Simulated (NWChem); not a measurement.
# Run report: SiH$_{2}$O, single-point calculation

The run: single-point calculation of SiH$_{2}$O. Method and program: revPBE/cc-pVDZ, RKS, dispersion D3(0) (NWChem 7.3.0).

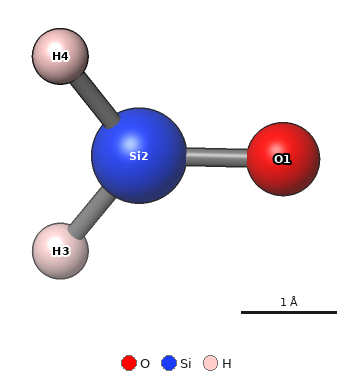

The structure (ball-and-stick view, seen at a tilt; atoms are numbered from 1 in the order of the input). Bond lengths as drawn: H–Si 1.49 Å and O–Si 1.52 Å.

### Input
```
start h2osi
title "H2OSi"
memory stack 880 mb heap 220 mb global 1100 mb
geometry units angstroms noautosym nocenter noautoz
  O     0.960350   -1.167360    4.758750
  Si    0.978800   -0.270280    3.537110
  H    -0.224770    0.066000    2.733990
  H     2.202730    0.377930    2.999720
end
basis "ao basis" spherical bse
  O library cc-pVDZ
  Si library cc-pVDZ
  H library cc-pVDZ
end
dft
  xc revpbe cpbe96
  disp vdw 3
  grid fine
  convergence energy 1e-08
  iterations 100
  mulliken
  noprint "final vectors analysis"
end
task dft energy
```

Command:
```bash
nwchem h2osi.nw > h2osi.out
```

### Output
```
Northwest Computational Chemistry Package (NWChem) 7.3.0
             --------------------------------------------------------

           Job information
           ---------------

    nwchem branch   = 7.3.0
    use scalapack   = T
    input           = h2osi.nw
    prefix          = h2osi.
    data base       = ./h2osi.db
    status          = startup
    nproc           =        1

           Memory information
           ------------------

    heap     =     28835838 doubles =      220.0 Mbytes
    stack    =    115343355 doubles =      880.0 Mbytes
    global   =    144179200 doubles =     1100.0 Mbytes (distinct from heap & stack)
    total    =    288358393 doubles =     2200.0 Mbytes
    verify   = yes
    hardfail = no

           Directory information
           ---------------------

  0 permanent = .
  0 scratch   = .

                                NWChem Input Module
                                -------------------

                                       H2OSi
                                       -----

 Scaling coordinates for geometry "geometry" by  1.889725989
 (inverse scale =  0.529177249)

                             Geometry "geometry" -> ""
                             -------------------------

 Output coordinates in angstroms (scale by  1.889725989 to convert to a.u.)

  No.       Tag          Charge          X              Y              Z
 ---- ---------------- ---------- -------------- -------------- --------------
    1 O                    8.0000     0.96035000    -1.16736000     4.75875000
    2 Si                  14.0000     0.97880000    -0.27028000     3.53711000
    3 H                    1.0000    -0.22477000     0.06600000     2.73399000
    4 H                    1.0000     2.20273000     0.37793000     2.99972000

      Atomic Mass
      -----------

      O                 15.994910
      Si                27.976930
      H                  1.007825

 Effective nuclear repulsion energy (a.u.)      52.4848028529

            Nuclear Dipole moment (a.u.)
            ----------------------------
        X                 Y               Z
 ---------------- ---------------- ----------------
    44.1514824081   -23.9595901448   176.3553708637

            XYZ format geometry
            -------------------
     4
 geometry
 O                     0.96035000    -1.16736000     4.75875000
 Si                    0.97880000    -0.27028000     3.53711000
 H                    -0.22477000     0.06600000     2.73399000
 H                     2.20273000     0.37793000     2.99972000

 ==============================================================================
                                internuclear distances
 ------------------------------------------------------------------------------
       center one      |      center two      | atomic units |  angstroms
 ------------------------------------------------------------------------------
    2 Si               |   1 O                |     2.86435  |     1.51575
    3 H                |   2 Si               |     2.80716  |     1.48549
    4 H                |   2 Si               |     2.80735  |     1.48559
 ------------------------------------------------------------------------------
                         number of included internuclear distances:          3
 ==============================================================================

 ==============================================================================
                                 internuclear angles
 ------------------------------------------------------------------------------
        center 1       |       center 2       |       center 3       |  degrees
 ------------------------------------------------------------------------------
    1 O                |   2 Si               |   3 H                |   124.05
    1 O                |   2 Si               |   4 H                |   124.04
    3 H                |   2 Si               |   4 H                |   111.91
 ------------------------------------------------------------------------------
                            number of included internuclear angles:          3
 ==============================================================================

                      Basis "ao basis" -> "" (spherical)
                      -----
  [basis functions not shown]

 Summary of "ao basis" -> "" (spherical)
 ------------------------------------------------------------------------------
       Tag                 Description            Shells   Functions and Types
 ---------------- ------------------------------  ------  ---------------------
 O                          cc-pVDZ                  6       14   3s2p1d
 Si                         cc-pVDZ                  8       18   4s3p1d
 H                          cc-pVDZ                  3        5   2s1p

  pbe96 is a nonlocal functional; adding pw91lda local functional.

                                 NWChem DFT Module
                                 -----------------

                                       H2OSi

 Summary of "ao basis" -> "ao basis" (spherical)
 ------------------------------------------------------------------------------
       Tag                 Description            Shells   Functions and Types
 ---------------- ------------------------------  ------  ---------------------
 O                          cc-pVDZ                  6       14   3s2p1d
 Si                         cc-pVDZ                  8       18   4s3p1d
 H                          cc-pVDZ                  3        5   2s1p

  Caching 1-el integrals
  itol2e modified to match energy
  convergence criterion.
  tol_rho modified to match energy
  convergence criterion.

            General Information
            -------------------
          SCF calculation type: DFT
          Wavefunction type:  closed shell.
          No. of atoms     :     4
          No. of electrons :    24
           Alpha electrons :    12
            Beta electrons :    12
          Charge           :     0
          Spin multiplicity:     1
          Use of symmetry is: off; symmetry adaption is: off
          Maximum number of iterations: 100
          AO basis - number of functions:    42
                     number of shells:    20
          Convergence on energy requested:  1.00D-08
          Convergence on density requested:  1.00D-05
          Convergence on gradient requested:  5.00D-04

              XC Information
              --------------
                        RevPBE Exchange Functional  1.000
            Perdew 1991 LDA Correlation Functional  1.000 local
           PerdewBurkeErnz. Correlation Functional  1.000 non-local

             Grid Information
             ----------------
          Grid used for XC integration:  fine
          Radial quadrature: Mura-Knowles
          Angular quadrature: Lebedev.
          Tag              B.-S. Rad. Rad. Pts. Rad. Cut. Ang. Pts.
          ---              ---------- --------- --------- ---------
          O                   0.60       70           8.0       590
          Si                  1.10      123           7.0       770
          H                   0.35       60           8.0       590
          Grid pruning is: on
          Number of quadrature shells:   313
          Spatial weights used:  Erf1

          Convergence Information
          -----------------------
          Convergence aids based upon iterative change in
          total energy or number of iterations.
          Levelshifting, if invoked, occurs when the
          HOMO/LUMO gap drops below (HL_TOL):  1.00D-02
          DIIS, if invoked, will attempt to extrapolate
          using up to (NFOCK): 10 stored Fock matrices.

                    Damping( 0%)  Levelshifting(0.5)       DIIS
                  --------------- ------------------- ---------------
          dE  on:    start            ASAP                start
          dE off:    2 iters        100 iters           100 iters

      Screening Tolerance Information
      -------------------------------
          Density screening/tol_rho:  1.00D-11
          AO Gaussian exp screening on grid/accAOfunc:  18
          CD Gaussian exp screening on grid/accCDfunc:  20
          XC Gaussian exp screening on grid/accXCfunc:  20
          Schwarz screening/accCoul:  1.00D-09

      Dispersion Parameters
      ---------------------

             DFT-D3 Model
          s6 scale factor  :        1.000000000000
          s8 scale factor  :        1.010000000000
          sr6 scale factor :        0.923000000000
          sr8 scale factor :        1.000000000000
              vdW contrib  :       -0.001408114638

      Superposition of Atomic Density Guess
      -------------------------------------

 Sum of atomic energies:        -364.59749703

      Non-variational initial energy
      ------------------------------

 Total energy =    -364.845004
 1-e energy   =    -608.676634
 2-e energy   =     191.346827
 HOMO         =      -0.384416
 LUMO         =      -0.047003

   Time after variat. SCF:      0.4

     ---------------------------------------------
      Total Density - Mulliken Population Analysis
     ---------------------------------------------

    Atom       Charge   Shell Charges
 -----------   ------   -------------------------------------------------------
    1 O    8     9.10   2.00  0.90  0.94  3.19  2.06  0.01
    2 Si  14    12.79   2.00  2.01  0.74  0.45  6.00  0.93  0.43  0.22
    3 H    1     1.05   0.66  0.38  0.01
    4 H    1     1.05   0.66  0.38  0.01
   Time prior to 1st pass:      0.4

 Grid_pts file          = ./h2osi.gridpts.0
 Record size in doubles =  12289        No. of grid_pts per rec  =   3070
 Max. records in memory =     88        Max. recs in file   = *********

           Memory utilization after 1st SCF pass:
           Heap Space remaining (MW):        0.00                  46
          Stack Space remaining (MW):      115.34           115342988

   convergence    iter        energy       DeltaE   RMS-Dens  Diis-err    time
 ---------------- ----- ----------------- --------- --------- ---------  ------
 d= 0,ls=0.0,diis     1   -365.6480077730 -4.18D+02  1.03D-01  1.11D+00     1.0
 d= 0,ls=0.0,diis     2   -362.6274738009  3.02D+00  9.08D-02  2.09D+01     1.5
 d= 0,ls=0.0,diis     3   -365.7999432718 -3.17D+00  3.65D-03  7.33D-02     2.1
 d= 0,ls=0.0,diis     4   -365.8059825920 -6.04D-03  1.81D-03  1.31D-02     2.6
 d= 0,ls=0.0,diis     5   -365.8075906505 -1.61D-03  6.75D-04  1.41D-03     3.2
  Resetting Diis
 d= 0,ls=0.0,diis     6   -365.8077672365 -1.77D-04  1.45D-04  7.68D-05     3.7
 d= 0,ls=0.0,diis     7   -365.8077791417 -1.19D-05  1.93D-05  1.96D-07     4.3
 d= 0,ls=0.0,diis     8   -365.8077789932  1.49D-07  1.70D-05  1.53D-06     4.8
 d= 0,ls=0.0,diis     9   -365.8077791661 -1.73D-07  3.67D-06  5.33D-08     5.4
 d= 0,ls=0.0,diis    10   -365.8077791721 -6.01D-09  3.64D-07  4.36D-10     6.0

         Total DFT energy =     -365.807779172126
      One electron energy =     -610.266477921752
           Coulomb energy =      222.130247224523
    Exchange-Corr. energy =      -30.154943213137
 Nuclear repulsion energy =       52.484802852879

    Dispersion correction =       -0.001408114638

 Numeric. integr. density =       24.000000498009

     Total iterative time =      5.6s

     ---------------------------------------------
      Total Density - Mulliken Population Analysis
     ---------------------------------------------

    Atom       Charge   Shell Charges
 -----------   ------   -------------------------------------------------------
    1 O    8     8.34   2.01  0.87  0.93  2.76  1.76  0.01
    2 Si  14    13.56   2.00  2.03  0.81  0.38  6.01  1.39  0.59  0.35
    3 H    1     1.05   0.72  0.32  0.01
    4 H    1     1.05   0.72  0.32  0.01

     -------------------------------------------
      Total Density - Lowdin Population Analysis
     -------------------------------------------

    Atom       Charge   Shell Charges
 -----------   ------   -------------------------------------------------------
    1 O    8     8.22   1.92  0.88  0.79  2.61  2.02  0.01
    2 Si  14    13.63   2.00  1.80  0.72  0.45  5.92  1.33  0.84  0.57
    3 H    1     1.07   0.62  0.42  0.03
    4 H    1     1.07   0.62  0.42  0.03

 center of mass
 --------------
 x =   1.83838043 y =  -1.05960361 z =   7.43159518

 moments of inertia (a.u.)
 ------------------
          96.947117195893          -2.059259439820          -0.212092172343
          -2.059259439820          73.532765569620          45.957566364628
          -0.212092172343          45.957566364628          44.651096822104

     Multipole analysis of the density
     ---------------------------------

     L   x y z        total         alpha         beta         nuclear
     -   - - -        -----         -----         ----         -------
     0   0 0 0     -0.000000    -12.000000    -12.000000     24.000000

     1   1 0 0      0.014394    -22.068544    -22.068544     44.151482
     1   0 1 0      0.702927     12.331258     12.331258    -23.959590
     1   0 0 1     -0.957288    -88.656329    -88.656329    176.355371

     2   2 0 0    -14.224670    -52.988745    -52.988745     91.752820
     2   1 1 0      1.050522     21.692122     21.692122    -42.333722
     2   1 0 1     -1.801300   -163.425687   -163.425687    325.050074
     2   0 2 0    -15.161186    -29.135073    -29.135073     43.108960
     2   0 1 1      7.541643    104.673760    104.673760   -201.805876
     2   0 0 2    -28.724482   -679.999155   -679.999155   1331.273828

 Task  times  cpu:        5.9s     wall:        5.9s
 Total times  cpu:        6.0s     wall:        6.0s
```

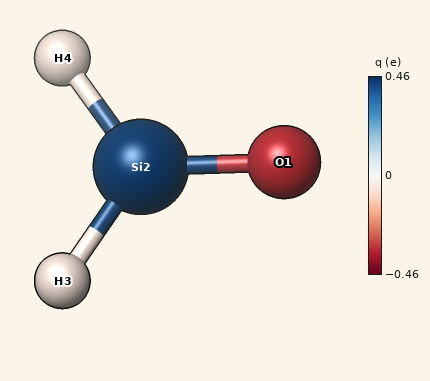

Mulliken charges, as the colour of each atom (ball-and-stick view, seen at a tilt; atoms are numbered from 1 in the order of the input). By element: O −0.34, Si +0.44 and H −0.05 e.

### Results in brief

| quantity | value |
| --- | --- |
| outcome | converged |
| total energy | −365.807779 hartree |
| dispersion energy | −0.001408 hartree |
| basis functions | 42 |
| dipole moment | 3.02 D |
| hardware | 1 thread of Intel Xeon (Sapphire Rapids), 16 GiB of memory available, shared host |
| wall time | 6.6 s |
| peak memory | 0.12 GiB |
